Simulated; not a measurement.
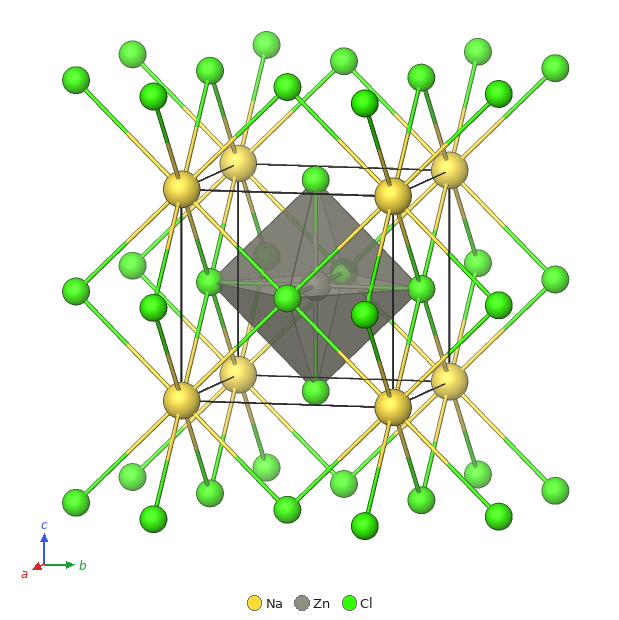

A polyhedral picture of a crystal structure, seen slightly off an axis. The wireframe shows the conventional unit cell. Some atoms of the next cells are drawn as well.

NaZnCl$_{3}$, space group P4/mmm (No. 123), a = 4.931 Å, b = 4.931 Å, c = 4.798 Å, α = 90.00°, β = 90.00°, γ = 90.00°. The structure was taken from a structure type filled with these elements by a generator (whether the compound takes this form wasn't checked). The cell was then strained or its atoms displaced on purpose. The program was used for an electronic-structure calculation on it.

This one geometry was computed with an electronic-structure code (DFT, plane waves, PAW) at three levels of theory: HSE06, r2SCAN and PBE. It was relaxed with r2SCAN and then strained.

Question: How does the band gap change with the level of theory?

Answer: PBE: a gap of 1.62 eV, indirect; r2SCAN: a gap of 2.27 eV, indirect; HSE06: a gap of 3.12 eV, indirect.

Question: Collect the results in a table.

Answer:
| level | cutoff (eV) | k-mesh of the run's cell | gap (eV) | pressure (GPa) |
| --- | --- | --- | --- | --- |
| HSE06 | 420 | 4×4×4 | 3.12 | 0.0 |
| r2SCAN | 500 | 6×6×6 | 2.27 | -0.6 |
| PBE | 420 | 6×6×6 | 1.62 | 0.7 |

Gaps are taken on the k-mesh, the band path or extra points of each run.

Wall times with 5 atoms in the input: PBE single point, 7.9 s; r2SCAN single point, 18 s; HSE06 single point, 2.2 min. They ran on 2 threads of Arm Neoverse N1. Launch command: `dft run input.yaml --threads 2 --pin off --max-ram 2211MiB --backend cpu --events-out ev --progress --plain --runs-dir out`. This isn't a like-for-like benchmark. The hosts were shared, and the program was a development build.
